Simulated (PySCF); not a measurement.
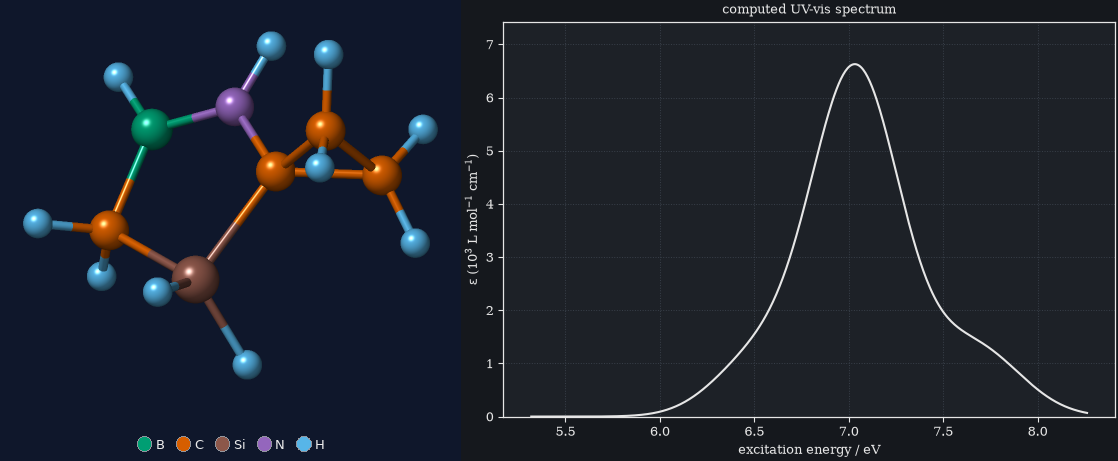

Computed absorption of C₄H₁₀BNSi, SMILES B1C[SiH2]C2(CC2)N1. Vertical TDDFT excitations, CAM-B3LYP/def2-SVPD in PySCF 2.14.0, at a GFN2-xTB geometry (no frequency check), gas phase. Only the first 8 singlet excitations are included; each is broadened by a Gaussian of 1/e half-width 0.33 eV.

Question: Does any vertical transition fall in the visible?

Answer: No singlet lies below 3.1 eV (beyond 400 nm), so at this level no vertical transition falls in the visible.

Question: List the transitions behind the spectrum.

Answer:
| state | E (eV) | λ (nm) | f | main character |
| --- | --- | --- | --- | --- |
| S1 | 6.52 | 190 | 0.022 | HOMO → LUMO (82 %) |
| S2 | 6.85 | 181 | 0.000 | HOMO → LUMO+1 (88 %) |
| S3 | 7.03 | 176 | 0.129 | HOMO → LUMO+2 (93 %) |
| S4 | 7.14 | 174 | 0.001 | HOMO → LUMO+3 (66 %) |
| S5 | 7.23 | 172 | 0.003 | HOMO−2 → LUMO+2 (54 %) |
| S6 | 7.59 | 163 | 0.007 | HOMO−1 → LUMO+1 (68 %) |
| S7 | 7.61 | 163 | 0.010 | HOMO−1 → LUMO (64 %) |
| S8 | 7.76 | 160 | 0.011 | HOMO → LUMO+4 (46 %) |

Known limits of this run: the tight-binding geometry is rougher than a DFT one and adds to the error; core orbitals are frozen in the response.

Timing: the TDDFT CAM-B3LYP/def2-SVPD run behind this (17 atoms in its input) took 91 s of wall time on one thread of Arm Neoverse N1, with a peak memory of 1 GiB. The host was shared, so the time is rough.
